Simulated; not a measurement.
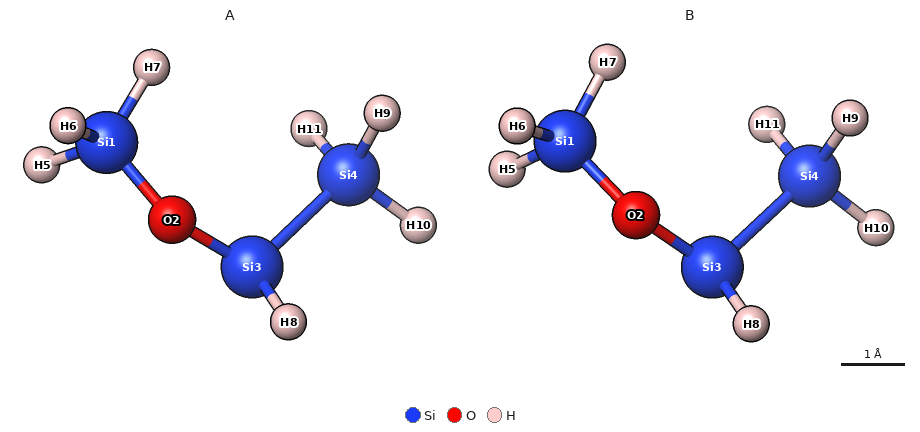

Two geometries of Si₃H₇O (multiplicity 2), drawn at one scale. One is the start of a relaxation, the other its converged end. Style: ball-and-stick. Shown at a tilt.

Level of theory: UKS PBE0-D4/def2-TZVP. (force threshold 0.005 eV/Å; at most 150 steps)

**Which one is relaxed?**

Structure A is the relaxed one. The start comes from PBE-D4/def2-SVP. The atom that moves furthest after the best rigid fit is H6 (0.18 Å). By element the largest moves are H 0.18 Å, O 0.18 Å, Si 0.04 Å. Among the contacts that change: O2–Si3 1.686 → 1.643 Å, Si1–O2 1.681 → 1.639 Å, Si1–H5 1.505 → 1.485 Å, Si1–H7 1.506 → 1.487 Å. Among the angles between lasting bonds that change: Si1–O2–Si3 139.3° → 144.1°. Over 24 geometry steps the energy falls by 0.075 eV. Largest force component: 0.74 eV/Å at the start, 0.0049 eV/Å at the end. The forces were under the threshold at step 15 (counted from 0), but the run went on from there. The run took of the order of 4 core-minutes on a shared host.
